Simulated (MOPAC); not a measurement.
**Energy and gradient calculation, with input and output: C3H8GeO**

- system: C3H8GeO, multiplicity 3
- method: PM6-DH2X, unrestricted, dispersion DH2X (MOPAC 23.2.5)

The geometry is that of the parent species in another charge or spin state. The geometry comes from this level: GFN2-xTB.

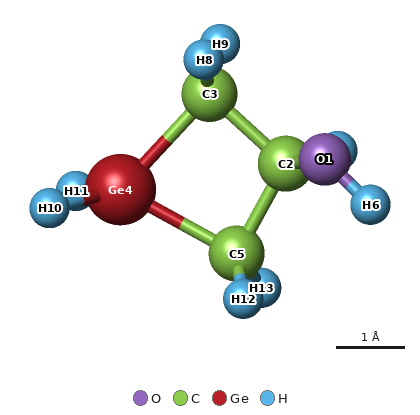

The input geometry (ball-and-stick view, seen at a tilt; atoms are numbered from 1 in the order of the input). Sticks mark near contacts. Bond lengths as drawn: C–C 1.54 to 1.55 Å, C–Ge 1.98 Å, C–H 1.09 to 1.10 Å, C–O 1.41 Å, Ge–H 1.51 Å and H–O 0.96 Å.

Input file (job.mop):
```
UHF 1SCF GRADIENTS TRIPLET PM6-DH2X AUX(PRECISION=6) T=10M THREADS=1


O  -1.04770 1  0.87900 1  1.45950 1
C  -0.85600 1  0.23980 1  0.21930 1
C  -0.23860 1 -1.15100 1  0.47560 1
Ge  1.36770 1 -0.67120 1 -0.57960 1
C   0.21130 1  0.93890 1 -0.66310 1
H  -1.39040 1  1.76540 1  1.30670 1
H  -1.81880 1  0.16470 1 -0.30750 1
H  -0.08570 1 -1.29240 1  1.54310 1
H  -0.86060 1 -1.96300 1  0.10800 1
H   2.69320 1 -0.55770 1  0.12850 1
H   1.59860 1 -1.40840 1 -1.87550 1
H   0.59990 1  1.83100 1 -0.17490 1
H  -0.17290 1  1.22490 1 -1.64040 1
```

File mol.sdf:
```

     RDKit          3D

 13 13  0  0  0  0  0  0  0  0999 V2000
   -1.0477    0.8790    1.4595 O   0  0  0  0  0  0  0  0  0  0  0  0
   -0.8560    0.2398    0.2193 C   0  0  0  0  0  0  0  0  0  0  0  0
   -0.2386   -1.1510    0.4756 C   0  0  0  0  0  0  0  0  0  0  0  0
    1.3677   -0.6712   -0.5796 Ge  0  0  0  0  0  4  0  0  0  0  0  0
    0.2113    0.9389   -0.6631 C   0  0  0  0  0  0  0  0  0  0  0  0
   -1.3904    1.7654    1.3067 H   0  0  0  0  0  0  0  0  0  0  0  0
   -1.8188    0.1647   -0.3075 H   0  0  0  0  0  0  0  0  0  0  0  0
   -0.0857   -1.2924    1.5431 H   0  0  0  0  0  0  0  0  0  0  0  0
   -0.8606   -1.9630    0.1080 H   0  0  0  0  0  0  0  0  0  0  0  0
    2.6932   -0.5577    0.1285 H   0  0  0  0  0  0  0  0  0  0  0  0
    1.5986   -1.4084   -1.8755 H   0  0  0  0  0  0  0  0  0  0  0  0
    0.5999    1.8310   -0.1749 H   0  0  0  0  0  0  0  0  0  0  0  0
   -0.1729    1.2249   -1.6404 H   0  0  0  0  0  0  0  0  0  0  0  0
  2  1  1  0
  3  2  1  0
  4  3  1  0
  5  4  1  0
  5  2  1  0
  6  1  1  0
  7  2  1  0
  8  3  1  0
  9  3  1  0
 10  4  1  0
 11  4  1  0
 12  5  1  0
 13  5  1  0
M  END
$$$$
```

Machine: 1 thread of Arm Neoverse N1, 98 GiB of memory available, shared host.

Launched with:
```bash
obabel mol.sdf -omop -xk "UHF 1SCF GRADIENTS TRIPLET PM6-DH2X AUX(PRECISION=6) T=10M THREADS=1" -O job.mop
mopac job.mop
```

What the program printed:
```
MOPAC v23.2.5
PM6-DH2X CALCULATION RESULTS

 *  PM6-DH2X   - CORRECT DISPERSION, HALOGEN AND HYDROGEN BOND TERMS USING PM6-DH2X
 *  TRIPLET    - SPIN STATE DEFINED AS A TRIPLET
 *  UHF        - UNRESTRICTED HARTREE-FOCK CALCULATION
 *  1SCF       - DO 1 SCF AND THEN STOP
 *  THREADS=1  - MULTI-THREADING NOT USED
 *  AUX        - OUTPUT AUXILIARY INFORMATION
 *  GRADIENTS  - ALL GRADIENTS TO BE PRINTED
UHF 1SCF GRADIENTS TRIPLET PM6-DH2X AUX(PRECISION=6) T=10M THREADS=1

   ATOM   CHEMICAL          X               Y               Z
  NUMBER   SYMBOL      (ANGSTROMS)     (ANGSTROMS)     (ANGSTROMS)

     1       O         -1.04770000  *   0.87900000  *   1.45950000  *
     2       C         -0.85600000  *   0.23980000  *   0.21930000  *
     3       C         -0.23860000  *  -1.15100000  *   0.47560000  *
     4      Ge          1.36770000  *  -0.67120000  *  -0.57960000  *
     5       C          0.21130000  *   0.93890000  *  -0.66310000  *
     6       H         -1.39040000  *   1.76540000  *   1.30670000  *
     7       H         -1.81880000  *   0.16470000  *  -0.30750000  *
     8       H         -0.08570000  *  -1.29240000  *   1.54310000  *
     9       H         -0.86060000  *  -1.96300000  *   0.10800000  *
    10       H          2.69320000  *  -0.55770000  *   0.12850000  *
    11       H          1.59860000  *  -1.40840000  *  -1.87550000  *
    12       H          0.59990000  *   1.83100000  *  -0.17490000  *
    13       H         -0.17290000  *   1.22490000  *  -1.64040000  *

          CARTESIAN COORDINATES

    NO.       ATOM           X           Y           Z

     1         O         -1.0477      0.8790      1.4595
     2         C         -0.8560      0.2398      0.2193
     3         C         -0.2386     -1.1510      0.4756
     4        Ge          1.3677     -0.6712     -0.5796
     5         C          0.2113      0.9389     -0.6631
     6         H         -1.3904      1.7654      1.3067
     7         H         -1.8188      0.1647     -0.3075
     8         H         -0.0857     -1.2924      1.5431
     9         H         -0.8606     -1.9630      0.1080
    10         H          2.6932     -0.5577      0.1285
    11         H          1.5986     -1.4084     -1.8755
    12         H          0.5999      1.8310     -0.1749
    13         H         -0.1729      1.2249     -1.6404

           Empirical Formula: C3 H8 O Ge  =    13 atoms

      MOLECULAR POINT GROUP   :   C1

 TRIPLET STATE CALCULATION

          UHF CALCULATION, NO. OF ALPHA ELECTRONS =   16
                           NO. OF BETA  ELECTRONS =   14

          *********************************************
          *                                           *
          *                 WARNING                   *
          *                                           *
          *********************************************

          Dispersion parameters missing for Germanium

          *********************************************
          *                                           *
          *              END OF WARNING               *
          *                                           *
          *********************************************

 -------------------------------------------------------------------------------
 UHF 1SCF GRADIENTS TRIPLET PM6-DH2X AUX(PRECISION=6) T=10M THREADS=1

     1SCF WAS SPECIFIED, SO BFGS WAS NOT USED
     SCF FIELD WAS ACHIEVED

                              PM6-DH2X CALCULATION

          FINAL HEAT OF FORMATION =         66.39584 KCAL/MOL =     277.80021 KJ/MOL

          COSMO AREA              =        130.14 SQUARE ANGSTROMS
          COSMO VOLUME            =        124.22 CUBIC ANGSTROMS

          GRADIENT NORM           =        221.50461          =       61.43433 PER ATOM
          IONIZATION POTENTIAL    =          6.171995 EV
          ALPHA SOMO LUMO (EV)    =         -6.172  1.093
          BETA  SOMO LUMO (EV)    =        -10.219 -3.341
          NO. OF ALPHA ELECTRONS  =         16
          NO. OF BETA  ELECTRONS  =         14
          MOLECULAR WEIGHT        =        132.6856         POINT GROUP:  C1

          MOLECULAR DIMENSIONS (Angstroms)

            Atom       Atom       Distance
            H    11    H     6     5.39755
            H     8    H    13     4.04446
            H    10    H     9     3.58611

          SCF CALCULATIONS        =          1

          WALL-CLOCK TIME         =      0.023 SECONDS
          COMPUTATION TIME        =      0.022 SECONDS

          LARGEST ATOMIC GRADIENTS

          Atom     Label                     Cartesian Gradients           Cartesian Coordinates       |Gradient|
                                           X          Y          Z        X          Y          Z

             3       C                 140.933    -23.491    -71.414   -0.23860   -1.15100    0.47560    159.731
             4      Ge                -107.718    -38.196     76.946    1.36770   -0.67120   -0.57960    137.778
             2       C                 -12.533     29.203     20.804   -0.85600    0.23980    0.21930     37.983
             5       C                   7.266     25.221    -16.400    0.21130    0.93890   -0.66310     30.949
             9       H                 -16.889      7.975     17.976   -0.86060   -1.96300    0.10800     25.923
             8       H                 -25.167      3.434     -3.316   -0.08570   -1.29240    1.54310     25.616
             1       O                   0.837     -0.878    -14.145   -1.04770    0.87900    1.45950     14.197
            10       H                   5.181     -0.628    -10.694    2.69320   -0.55770    0.12850     11.900
             6       H                   2.723    -10.545     -4.655   -1.39040    1.76540    1.30670     11.844
            11       H                  10.276      4.107      0.041    1.59860   -1.40840   -1.87550     11.067

       FINAL  POINT  AND  DERIVATIVES

   PARAMETER     ATOM    TYPE            VALUE        GRADIENT
      1          1  O    CARTESIAN X    -1.047700      0.837023  KCAL/ANGSTROM
      2          1  O    CARTESIAN Y     0.879000     -0.878479  KCAL/ANGSTROM
      3          1  O    CARTESIAN Z     1.459500    -14.144939  KCAL/ANGSTROM
      4          2  C    CARTESIAN X    -0.856000    -12.532618  KCAL/ANGSTROM
      5          2  C    CARTESIAN Y     0.239800     29.202979  KCAL/ANGSTROM
      6          2  C    CARTESIAN Z     0.219300     20.804278  KCAL/ANGSTROM
      7          3  C    CARTESIAN X    -0.238600    140.933118  KCAL/ANGSTROM
      8          3  C    CARTESIAN Y    -1.151000    -23.491144  KCAL/ANGSTROM
      9          3  C    CARTESIAN Z     0.475600    -71.413710  KCAL/ANGSTROM
     10          4 Ge    CARTESIAN X     1.367700   -107.718070  KCAL/ANGSTROM
     11          4 Ge    CARTESIAN Y    -0.671200    -38.195513  KCAL/ANGSTROM
     12          4 Ge    CARTESIAN Z    -0.579600     76.946353  KCAL/ANGSTROM
     13          5  C    CARTESIAN X     0.211300      7.265721  KCAL/ANGSTROM
     14          5  C    CARTESIAN Y     0.938900     25.220519  KCAL/ANGSTROM
     15          5  C    CARTESIAN Z    -0.663100    -16.399626  KCAL/ANGSTROM
     16          6  H    CARTESIAN X    -1.390400      2.723383  KCAL/ANGSTROM
     17          6  H    CARTESIAN Y     1.765400    -10.544846  KCAL/ANGSTROM
     18          6  H    CARTESIAN Z     1.306700     -4.654887  KCAL/ANGSTROM
     19          7  H    CARTESIAN X    -1.818800      8.718525  KCAL/ANGSTROM
     20          7  H    CARTESIAN Y     0.164700     -0.279092  KCAL/ANGSTROM
     21          7  H    CARTESIAN Z    -0.307500      1.683328  KCAL/ANGSTROM
     22          8  H    CARTESIAN X    -0.085700    -25.167274  KCAL/ANGSTROM
     23          8  H    CARTESIAN Y    -1.292400      3.433886  KCAL/ANGSTROM
     24          8  H    CARTESIAN Z     1.543100     -3.316091  KCAL/ANGSTROM
     25          9  H    CARTESIAN X    -0.860600    -16.889220  KCAL/ANGSTROM
     26          9  H    CARTESIAN Y    -1.963000      7.974958  KCAL/ANGSTROM
     27          9  H    CARTESIAN Z     0.108000     17.976209  KCAL/ANGSTROM
     28         10  H    CARTESIAN X     2.693200      5.181160  KCAL/ANGSTROM
     29         10  H    CARTESIAN Y    -0.557700     -0.628223  KCAL/ANGSTROM
     30         10  H    CARTESIAN Z     0.128500    -10.693930  KCAL/ANGSTROM
     31         11  H    CARTESIAN X     1.598600     10.276374  KCAL/ANGSTROM
     32         11  H    CARTESIAN Y    -1.408400      4.107193  KCAL/ANGSTROM
     33         11  H    CARTESIAN Z    -1.875500      0.041200  KCAL/ANGSTROM
     34         12  H    CARTESIAN X     0.599900     -9.472368  KCAL/ANGSTROM
     35         12  H    CARTESIAN Y     1.831000     -0.011897  KCAL/ANGSTROM
     36         12  H    CARTESIAN Z    -0.174900     -1.971893  KCAL/ANGSTROM
     37         13  H    CARTESIAN X    -0.172900     -4.155756  KCAL/ANGSTROM
     38         13  H    CARTESIAN Y     1.224900      4.089658  KCAL/ANGSTROM
     39         13  H    CARTESIAN Z    -1.640400      5.143708  KCAL/ANGSTROM

   ATOM   CHEMICAL          X               Y               Z
  NUMBER   SYMBOL      (ANGSTROMS)     (ANGSTROMS)     (ANGSTROMS)

     1       O         -1.04770000  *   0.87900000  *   1.45950000  *
     2       C         -0.85600000  *   0.23980000  *   0.21930000  *
     3       C         -0.23860000  *  -1.15100000  *   0.47560000  *
     4      Ge          1.36770000  *  -0.67120000  *  -0.57960000  *
     5       C          0.21130000  *   0.93890000  *  -0.66310000  *
     6       H         -1.39040000  *   1.76540000  *   1.30670000  *
     7       H         -1.81880000  *   0.16470000  *  -0.30750000  *
     8       H         -0.08570000  *  -1.29240000  *   1.54310000  *
     9       H         -0.86060000  *  -1.96300000  *   0.10800000  *
    10       H          2.69320000  *  -0.55770000  *   0.12850000  *
    11       H          1.59860000  *  -1.40840000  *  -1.87550000  *
    12       H          0.59990000  *   1.83100000  *  -0.17490000  *
    13       H         -0.17290000  *   1.22490000  *  -1.64040000  *

                             CARTESIAN COORDINATES

   1    O       -1.047700000     0.879000000     1.459500000
   2    C       -0.856000000     0.239800000     0.219300000
   3    C       -0.238600000    -1.151000000     0.475600000
   4   Ge        1.367700000    -0.671200000    -0.579600000
   5    C        0.211300000     0.938900000    -0.663100000
   6    H       -1.390400000     1.765400000     1.306700000
   7    H       -1.818800000     0.164700000    -0.307500000
   8    H       -0.085700000    -1.292400000     1.543100000
   9    H       -0.860600000    -1.963000000     0.108000000
  10    H        2.693200000    -0.557700000     0.128500000
  11    H        1.598600000    -1.408400000    -1.875500000
  12    H        0.599900000     1.831000000    -0.174900000
  13    H       -0.172900000     1.224900000    -1.640400000

           Empirical Formula: C3 H8 O Ge  =    13 atoms

      MOLECULAR POINT GROUP   :   C1

          ALPHA EIGENVALUES
 -30.63814 -27.68901 -23.72900 -20.88425 -18.45123 -17.82689 -15.81766 -15.12335
 -13.74144 -13.60231 -12.30925 -11.76530 -11.30672 -11.03022 -10.39134  -6.17200
   1.09332   2.70717   2.80574   3.28100   3.43970   3.85518   5.06498   5.44672
   5.62084   5.81387   6.19620   6.35007

           BETA EIGENVALUES
 -30.57783 -27.46043 -23.44507 -20.61183 -18.36870 -17.40592 -15.60138 -14.98469
 -13.49529 -13.38704 -12.17854 -11.19616 -11.15944 -10.21911  -3.34091   1.20412
   2.14159   2.79864   2.89450   3.44474   3.58427   4.17450   5.11442   5.47233
   5.73887   6.00500   6.21580   6.50607

              NET ATOMIC CHARGES AND DIPOLE CONTRIBUTIONS

  ATOM NO.   TYPE          CHARGE      No. of ELECS.   s-Pop       p-Pop
    1          O          -0.548988        6.5490     1.80666     4.74233
    2          C           0.190891        3.8091     1.09037     2.71874
    3          C          -0.323944        4.3239     1.17527     3.14867
    4         Ge          -0.216062        4.2161     1.22232     2.99374
    5          C          -0.417166        4.4172     1.11456     3.30261
    6          H           0.309114        0.6909     0.69089
    7          H           0.106363        0.8936     0.89364
    8          H           0.177510        0.8225     0.82249
    9          H           0.161179        0.8388     0.83882
   10          H           0.118425        0.8816     0.88158
   11          H           0.108462        0.8915     0.89154
   12          H           0.173110        0.8269     0.82689
   13          H           0.161106        0.8389     0.83889
 DIPOLE           X         Y         Z       TOTAL
 POINT-CHG.    -0.497     0.011    -1.594     1.669
 HYBRID        -0.436     0.857     0.118     0.968
 SUM           -0.933     0.868    -1.476     1.950

          ATOMIC ORBITAL ELECTRON POPULATIONS

     Atom    s        px        py        pz
    1  O   1.80666   1.89292   1.42391   1.42551
    2  C   1.09037   0.98652   0.92412   0.80810
    3  C   1.17527   1.01164   1.02146   1.11558
    4 Ge   1.22232   0.97259   0.97768   1.04347
    5  C   1.11456   1.11767   1.05563   1.12930
    6  H   0.69089
    7  H   0.89364
    8  H   0.82249
    9  H   0.83882
   10  H   0.88158
   11  H   0.89154
   12  H   0.82689
   13  H   0.83889

                    (SZ)    =    1.000000
                    (S**2)  =    2.006515

          ATOMIC ORBITAL SPIN POPULATIONS

    Atom   Total    s     px     py     pz
         Atomic
    1  O  0.0072  0.001  0.003  0.001  0.002
    2  C -0.0311 -0.004  0.010 -0.030 -0.007
    3  C  0.9646  0.108  0.597  0.046  0.215
    4 Ge  0.9410  0.034  0.222  0.394  0.290
    5  C  0.1393  0.025  0.005  0.100  0.010
    6  H -0.0002 -0.000
    7  H  0.0137  0.014
    8  H -0.0099 -0.010
    9  H -0.0024 -0.002
   10  H -0.0148 -0.015
   11  H -0.0147 -0.015
   12  H  0.0052  0.005
   13  H  0.0021  0.002

 *                    *
 * JOB ENDED NORMALLY *
 *                    *

 TOTAL JOB TIME:             0.03 SECONDS

 == MOPAC DONE ==
```

Key numbers:

| quantity | value |
| --- | --- |
| outcome | converged |
| heat of formation | 66.40 kcal/mol |
| basis functions | 28 |
| largest force | 6.927 eV/Å |
| ⟨S²⟩ | 2.007 |
| dipole moment | 1.95 D |
| peak memory | 0.074 GiB |

Notes:

MOPAC's energies along a path are heats of formation.
